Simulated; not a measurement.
PtSe₂: single-point calculation

- system: PtSe₂ (R-3m, 3 atoms in the cell)
- method: DFT, PBE with spin-orbit coupling, plane waves, PAW

The structure was built on a prototype by a generator. The geometry comes from this level: r2scan-rvv10. Figures and captions count atoms from 1; the log counts them from 0 in places.

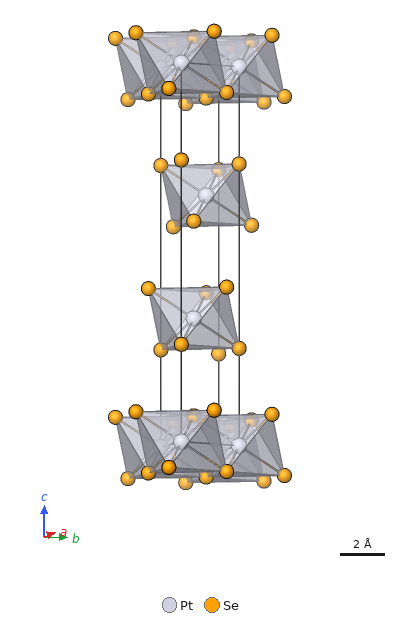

*The structure (polyhedral view of the cell 3 times as large as that of the calculation, set on its symmetry axes, seen at an oblique angle; polyhedra are completed across the faces of the cell). An atom can appear more than once, as a periodic image.*

The input:
```yaml
crystal:
  lattice:
    - [1.8457016943, 1.0656163701, 5.7607123488]
    - [-1.8457016943, 1.0656163701, 5.7607123488]
    - [0.0, -2.1312327401, 5.7607123488]
  atoms:
    - { symbol: Pt, position: [0.0, 0.0, 0.0] }
    - { symbol: Se, position: [0.2567812158, 0.2567812158, 0.2567812158] }
    - { symbol: Se, position: [0.7432187842, 0.7432187842, 0.7432187842] }
kpoints:
  mp_grid: { grid: [8, 8, 8] }
  band_path:
    path:
      - [0.0, 0.0, 0.0]
      - [0.5, 0.5, 0.5]
      - [0.8105216083, 0.1894783917, 0.5]
      - [0.5, -0.1894783917, 0.1894783917]
      - [0.5, 0.0, 0.0]
      - [0.3447391958, -0.3447391958, 0.0]
      - [0.6552608042, 0.0, 0.3447391958]
      - [0.5, 0.0, 0.5]
      - [-0.046875, 0.005208, 0.041667]
      - [0.229167, 0.229167, 0.486979]
      - [0.25, 0.25, -0.5]
    npoints: 1
hamiltonian:
  xc: pbe
scf:
  occupations: { method: fermi_dirac, width: 0.02 }
  n_extra_bands: 8
magnetization:
  noncollinear: true
  spin_orbit: true
output:
  forces: true
  stress: true
  eigenvalues: true
```

Hardware: 2 threads of Arm Neoverse V1, 24 GiB of memory available, shared host.

Command:
```bash
dft run input.yaml --threads 2 --pin off --max-ram 2211MiB --backend cpu --events-out ev --progress --plain --runs-dir out
```

What the program printed:
```
basis.fft_grid_basis auto: the FFT boxes are laid along the combinations [[1, 0, -1], [0, 1, -1], [0, 0, 1]] of the cell's own vectors, 3.691, 3.691 and 6.142 Å long. The dense box has 25×25×45 points. Along the cell's own vectors, as sized, it would have 45×45×45, 3.24 times as many. Of the 12 symmetry operations that the crystal satisfies within crystal.symmetry.tolerance (time reversal apart; of a slab, those that keep its plane) the dense box along the cell's own vectors carries 12, and the one as laid loses 8 of those. basis.fft_grid_basis: typed keeps the cell's own vectors: state it where this run's energies or levels are differenced outside the engine with another run's, or held beside a run that keeps those vectors.
scf.n_extra_bands = 8 over 50 filled bands (N_el = 50.0): the run solves 58 bands
Engine: dft, aarch64-unknown-linux-gnu
Pseudopotentials: kind: paw_fr
Pseudopotential: Pt, paw_fr, valence charge 18, recommended cutoff 420 eV (normal), Pt.paw#standard-fr
Pseudopotential: Se, paw_fr, valence charge 16, recommended cutoff 420 eV (normal), Se.paw#standard-fr
Functional definition: PBE
  parameter kappa = 0.804
  parameter beta = 0.06672455060314922
  exchange = pbe_x(kappa = kappa, mu = beta*pi^2/3)
  correlation = pbe_c(beta = beta)
non-collinear run that drives no moment, with spin-orbit: no starting moment large enough to seed its density (crystal.atoms[].spin), no starting occupations that ask for one, no magnetisation constraint and no magnetic field, so the semilocal B_xc is pinned to zero
Crystal: 3 atoms, lattice volume = 67.981 Å³
Basis set: ecut = 420 eV, 1321 PW (Γ), FFT grids on a1−a3, a2−a3, a3, exchange–correlation on 50×50×90 points (8 copies of the dense FFT grid, shifted against one another)
Bands: 58, of which v1, the nominal top of the filled ones, is band 50 counted from 1 (49 counted from 0)
Symmetry: 12 space group operations + 12 with time reversal
Magnetic group: BNS 166.98 (UNI 1328), of the structure as read, at distance tolerance 4.1e-5 Å
k-points: 65 of 512
Projection manifold: j_resolved (fully-relativistic pseudo-atomic orbitals)
Non-local potential: Pt, projectors of the file, l = 0: 3, l = 1: 4, l = 2: 4, l = 3: 2
Non-local potential: Se, projectors of the file, l = 0: 2, l = 1: 4, l = 2: 6, l = 3: 2
PAW form: soft (Blöchl's): semilocal exchange-correlation on the pseudo side does not see the compensation charge
PAW one-centre angular grid: Pt, 590 points (default); XC on 64 Gauss nodes
PAW one-centre angular grid: Se, 590 points (default); XC on 96 Gauss nodes
Initial density: superposition of atomic densities (chi_scale 0.1, normalization cell, long waves kept (reshape's long-wave potential 0.03 eV rms))
Initial wavefunctions: pseudopotential atomic-orbital guess
Functional: x = pbe(κ = 0.804, μ = 0.2195149727645171), c = pbe(β = 0.06672455060314922)
SCF iter   1: F=—  HF=-23497.437165 eV  |F-HF|=—  |Δ(HF+E_count)|=         —  Δρ=5.23e-2  dr2=8.97e-1  dr2_m=0.00e0 (ungated)  ethr=3.10e-3  |M|=0.00e0 ∫|m|=0.00e0 μB  |m|>n=0.0e0 m-floor=0.0e0 τ_xc=0.0e0  β_m=0.30  ⟨swp⟩=7.8  Hψ=8364  notcnv=0
preconditioner: auto → Resta (q_TF=auto, 2.592 Å⁻¹)  ε∞=6.3  [insulator: Δε(μ)=0.584 eV  Ē_g=9.148 eV  σ=0.020 eV  W_gap=1.00  n_scr=22 (ndim 8)  ℏωp=21.1 eV  f_vac=0.081  D(μ)=0.00/eV (n_scr^D=0)  ε∞_Penn≈6.3]
spin=Noncollinear: Resta preconditioning applied to the charge; magnetization (m_x, m_y, m_z) channels mix plain (no charge-response kernel on spin).
SCF iter   2: F=—  HF=-23497.331994 eV  |F-HF|=—  |Δ(HF+E_count)|=   1.05e-1  Δρ=3.49e-2  dr2=3.93e-1  dr2_m=0.00e0 (ungated)  ethr=1.79e-3  |M|=0.00e0 ∫|m|=0.00e0 μB  |m|>n=0.0e0 m-floor=0.0e0 τ_xc=0.0e0  β_m=0.53  ⟨swp⟩=2.0  Hψ=2341  notcnv=0  defer=138
SCF iter   3: F=—  HF=-23497.262488 eV  |F-HF|=—  |Δ(HF+E_count)|=   6.95e-2  Δρ=1.18e-2  dr2=5.75e-2  dr2_m=0.00e0 (ungated)  ethr=7.86e-4  |M|=0.00e0 ∫|m|=0.00e0 μB  |m|>n=0.0e0 m-floor=0.0e0 τ_xc=0.0e0  β_m=0.65  ⟨swp⟩=2.7  Hψ=2437  notcnv=0  defer=238
SCF iter   4: F=—  HF=-23497.252551 eV  |F-HF|=—  |Δ(HF+E_count)|=   9.94e-3  Δρ=1.77e-3  dr2=3.14e-3  dr2_m=0.00e0 (ungated)  ethr=1.15e-4  |M|=0.00e0 ∫|m|=0.00e0 μB  |m|>n=0.0e0 m-floor=0.0e0 τ_xc=0.0e0  β_m=0.74  ⟨swp⟩=2.0  Hψ=2489  notcnv=0  defer=238
SCF iter   5: F=—  HF=-23497.253450 eV  |F-HF|=—  |Δ(HF+E_count)|=   8.99e-4  Δρ=8.78e-4  dr2=8.69e-4  dr2_m=0.00e0 (ungated)  ethr=6.28e-6  |M|=0.00e0 ∫|m|=0.00e0 μB  |m|>n=0.0e0 m-floor=0.0e0 τ_xc=0.0e0  β_m=0.81  ⟨swp⟩=2.1  Hψ=3237  notcnv=0  defer=238
SCF iter   6: F=—  HF=-23497.254023 eV  |F-HF|=—  |Δ(HF+E_count)|=   5.73e-4  Δρ=2.72e-4  dr2=6.62e-5  dr2_m=0.00e0 (ungated)  ethr=1.74e-6  |M|=0.00e0 ∫|m|=0.00e0 μB  |m|>n=0.0e0 m-floor=0.0e0 τ_xc=0.0e0  β_m=0.90  ⟨swp⟩=2.0  Hψ=2569  notcnv=0  defer=238
SCF iter   7: F=—  HF=-23497.254158 eV  |F-HF|=—  |Δ(HF+E_count)|=   1.34e-4  Δρ=7.59e-5  dr2=4.35e-6  dr2_m=0.00e0 (ungated)  ethr=1.32e-7  |M|=0.00e0 ∫|m|=0.00e0 μB  |m|>n=0.0e0 m-floor=0.0e0 τ_xc=0.0e0  β_m=0.95  ⟨swp⟩=2.0  Hψ=2594  notcnv=0  defer=238
SCF iter   8: F=—  HF=-23497.254173 eV  |F-HF|=—  |Δ(HF+E_count)|=   1.52e-5  Δρ=1.86e-5  dr2=2.38e-7  dr2_m=0.00e0 (ungated)  ethr=8.70e-9  |M|=0.00e0 ∫|m|=0.00e0 μB  |m|>n=0.0e0 m-floor=0.0e0 τ_xc=0.0e0  β_m=0.98  ⟨swp⟩=2.2  Hψ=2505  notcnv=0  defer=238
SCF iter   9: F=-23497.254174 eV  HF=-23497.254174 eV  |F-HF|=1.54e-8  |Δ(HF+E_count)|=   1.07e-6  Δρ=3.42e-6  dr2=5.66e-9  dr2_m=0.00e0 (ungated)  ethr=2.00e-10  |M|=0.00e0 ∫|m|=0.00e0 μB  |m|>n=0.0e0 m-floor=0.0e0 τ_xc=0.0e0  ⟨swp⟩=9.4  Hψ=7483  notcnv=0
SCF 1 converged in 9 iterations: F = -23497.254174 eV  dr2 = 5.66e-9
  greatest PAW one-centre occupation: 1.000 electrons in one spin orbital (limit 2), on the Pt atom at site 0 (counted from 0), in its partial waves of l = 0
```

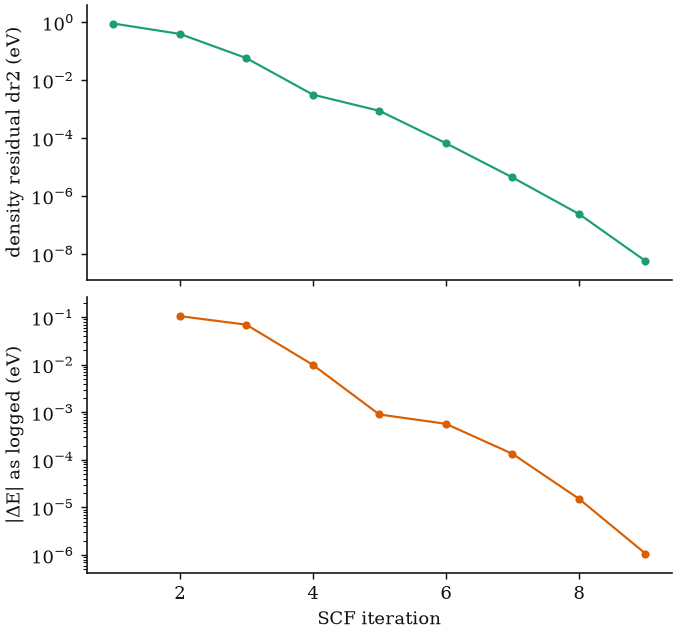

*Convergence of the self-consistent field: density residual dr2 and size of the energy change against the SCF iteration.*

The residual falls at every step.

```
NSCF: frozen V_eff on 11 k-points
SCF converged after 9 iterations
Magnetization: |M| = 0.0000 μB,  M = (+0.0000, +0.0000, +0.0000) μB
Absolute magnetization: 0.0000 μB (∫|m|)
  site 0: m = (+0.0000, +0.0000, +0.0000) μB, |m| = 0.0000 μB  (R = 1.03 Å)
  site 1: m = (+0.0000, +0.0000, +0.0000) μB, |m| = 0.0000 μB  (R = 1.03 Å)
  site 2: m = (+0.0000, +0.0000, +0.0000) μB, |m| = 0.0000 μB  (R = 1.03 Å)
Free energy (F): -23497.254174 eV
Harris-Foulkes:  -23497.254174 eV  (|F-HF|=1.54e-8)
Internal energy: -23497.254173 eV  (E = F + TS)
E sigma→0 (E₀):  -23497.254173 eV
Entropy (-TS):   -0.000001 eV (-0.000 meV/atom)
Fermi energy:    11.204410 eV
--- Per-component energies (eV) ---
  E_band       = -1054.436773
  E_kinetic    = 874.387815
  E_local      = -7740.773082  (includes V_loc(G=0)·N_el)
  E_nonlocal   = -1002.285500
  E_hartree    = 3581.142897
  E_xc         = -470.628764
  E_vxc        = -499.843215  (∫ρ·V_xc dr)
  E_paw        = -13304.764661  (= ΣΔE_a)
  E_vpaw       = 151.791729  (= ΣTr[D̂ρ^β])
  E_aug_tail   = -0.001001  (compensation charges beyond the density's cutoff)
  E_ewald      = -5434.331876
  E_smearing   = -0.000001  (= −TS)
  E_closure    = 0.000000  (closes the sum)
  Σ components = -23497.254174   (vs F -23497.254174, Δ=0.00e0)
--- Forces (eV/Å), atoms counted from 1 ---
  atom   1  Pt     0.00000000    -0.00000000     0.00000000
  atom   2  Se    -0.00000000    -0.00000000    -0.15280854
  atom   3  Se     0.00000000     0.00000000     0.15280854
  max |Σ_I F_I| component: 2.78e-17 eV/Å
--- Stress (GPa, compression-positive) ---
        4.159777      -0.000000       0.000000
       -0.000000       4.159777      -0.000000
        0.000000      -0.000000       2.754796
  P = ⅓ Tr σ = 3.6914 GPa (36.914 kbar)
--- Band table (eV; the first three rows and the last of 65) ---
  k-point 0: bands = ["-87.9928", "-87.9928", "-53.3330", "-53.3330", "-38.3870", "-38.3870", "-38.3532", "-38.3532", "-37.5460", "-37.5460", "-37.5356", "-37.5356", "-37.5180", "-37.5180", "-37.5120", "-37.5120", "-36.6582", "-36.6582", "-36.6560", "-36.6560", "-36.6351", "-36.6351", "-36.6286", "-36.6286", "-36.6216", "-36.6216", "-36.6205", "-36.6205", "-3.8881", "-3.8881", "-1.7906", "-1.7906", "4.5541", "4.5541", "4.9065", "4.9065", "5.2385", "5.2385", "7.2667", "7.2667", "7.5066", "7.5066", "8.9433", "8.9433", "10.0888", "10.0888", "10.6518", "10.6518", "11.0455", "11.0455", "13.2374", "13.2374", "13.2685", "13.2685", "15.2711", "15.2711", "15.5065", "15.5065"]
  k-point 1: bands = ["-87.9928", "-87.9928", "-53.3332", "-53.3332", "-38.3878", "-38.3878", "-38.3539", "-38.3539", "-37.5454", "-37.5454", "-37.5372", "-37.5372", "-37.5170", "-37.5170", "-37.5124", "-37.5124", "-36.6580", "-36.6580", "-36.6561", "-36.6561", "-36.6348", "-36.6348", "-36.6294", "-36.6294", "-36.6212", "-36.6212", "-36.6206", "-36.6206", "-3.7134", "-3.7134", "-1.8230", "-1.8230", "4.7348", "4.7348", "4.9799", "4.9799", "5.3080", "5.3080", "7.0878", "7.0878", "7.3434", "7.3434", "8.6052", "8.6052", "9.8907", "9.8907", "10.4670", "10.4670", "11.0106", "11.0106", "12.3852", "12.3852", "12.9979", "12.9979", "16.1945", "16.1945", "16.3517", "16.3517"]
  k-point 2: bands = ["-87.9927", "-87.9927", "-53.3338", "-53.3338", "-38.3899", "-38.3899", "-38.3554", "-38.3554", "-37.5441", "-37.5441", "-37.5401", "-37.5401", "-37.5159", "-37.5159", "-37.5128", "-37.5128", "-36.6576", "-36.6576", "-36.6561", "-36.6561", "-36.6341", "-36.6341", "-36.6311", "-36.6311", "-36.6208", "-36.6208", "-36.6201", "-36.6201", "-3.2413", "-3.2413", "-1.9015", "-1.9015", "4.9280", "4.9280", "5.3472", "5.3472", "5.5736", "5.5736", "6.2839", "6.2839", "7.2270", "7.2270", "8.0778", "8.0778", "9.3613", "9.3613", "9.9733", "9.9733", "10.3533", "10.3533", "12.0841", "12.0841", "12.7352", "12.7352", "16.0614", "16.0614", "17.6014", "17.6014"]
  k-point 64: bands = ["-87.9928", "-87.9928", "-53.3330", "-53.3330", "-38.3870", "-38.3870", "-38.3532", "-38.3532", "-37.5460", "-37.5460", "-37.5357", "-37.5357", "-37.5178", "-37.5178", "-37.5122", "-37.5122", "-36.6582", "-36.6582", "-36.6560", "-36.6560", "-36.6349", "-36.6349", "-36.6288", "-36.6288", "-36.6215", "-36.6215", "-36.6207", "-36.6207", "-3.6840", "-3.6840", "-2.1961", "-2.1961", "4.9216", "4.9216", "5.1782", "5.1782", "5.5577", "5.5577", "7.3543", "7.3543", "7.5180", "7.5180", "8.6459", "8.6459", "9.3961", "9.3961", "10.0286", "10.0286", "10.4595", "10.4595", "13.4117", "13.4117", "13.4648", "13.4648", "15.9575", "15.9575", "17.1838", "17.1838"]
```

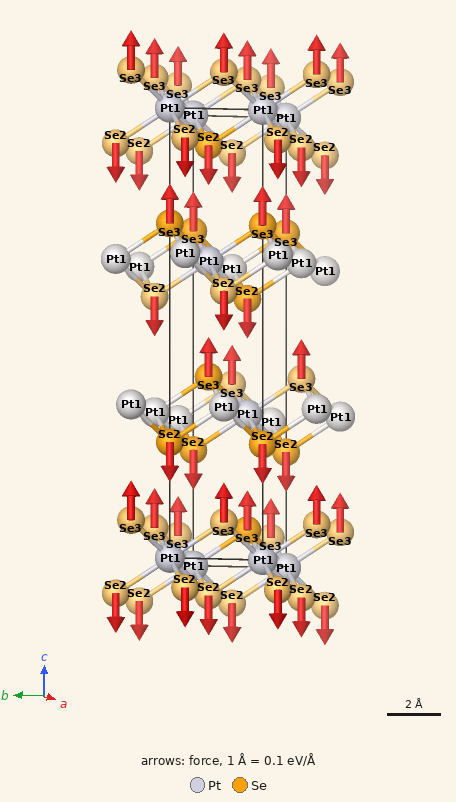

*Forces on the atoms as red arrows (ball-and-stick view of the cell 3 times as large as that of the calculation, set on its symmetry axes, seen at an oblique angle; neighbours outside the cell are drawn fainter; atoms are numbered from 1 in the order of the input).*

The largest act on Se2, Se3 (0.15 eV/Å). The geometry is not a stationary point of this energy.

Summary:

- outcome: converged
- space group (tolerance 0.01 Å): R-3m (166)
- electrons treated: 50
- free energy: −23497.2542 eV
- Fermi energy: 11.204 eV
- band gap: 0.33 eV
- net moment of the cell: 0.00 μB
- integrated absolute moment: 0.00 μB
- pressure: 3.69 GPa
- largest force (length of the vector): 0.153 eV/Å
- wall time: 33 s (CPU time 65 s)
- peak memory: 0.69 GiB
